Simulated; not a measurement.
# Zone-centre vibrations of AlH₃

AlH₃, cubic, space group Pm3̄m (No. 221), with a = 3.384 Å. Zone-centre modes computed with LDA from force constants that density-functional perturbation theory gave on 4 × 4 × 4 wavevectors (a plane-wave cutoff of 844 eV and 12 × 12 × 12 k-points), at the computed lattice constants. Each line is drawn with a width of 8 cm⁻¹, chosen for the plot; the lines are those of transverse modes, and the longitudinal ones of polar modes lie higher.

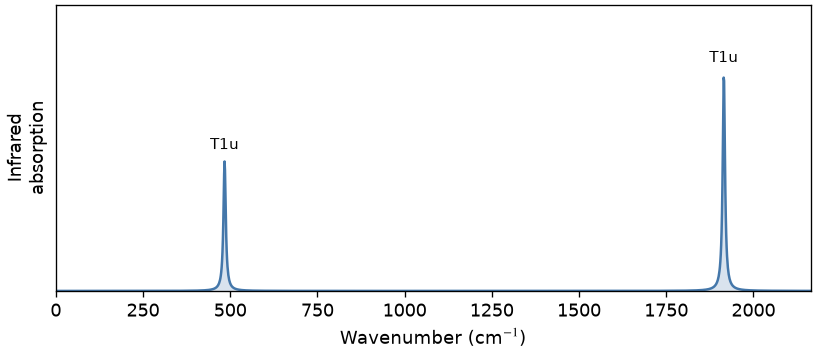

Of the 12 modes at the zone centre three are acoustic. The other 9 lie at three frequencies. The strongest infrared line is the T1u one at 1915.2 cm⁻¹. The vibrations raise the dielectric constant from 4.13 (electrons alone) to 11.78. Away from the zone centre this structure has imaginary frequencies with LDA, so it isn't stable at this level.

```
frequency (cm⁻¹)  modes  symmetry  infrared (strongest = 100)
           483.9      3       T1u                          60
           565.7      3       T2u                           0
          1915.2      3       T1u                         100
```

This is a hypothetical crystal: its structure was drawn up for calculations, not measured.

Measured cost: 20 min on 2 threads of Arm Neoverse N1, shared host (DFPT phonons, LDA, AlH3, 4 atoms, k-mesh 12×12×12, cutoff 843.6 eV, q-mesh 4×4×4).
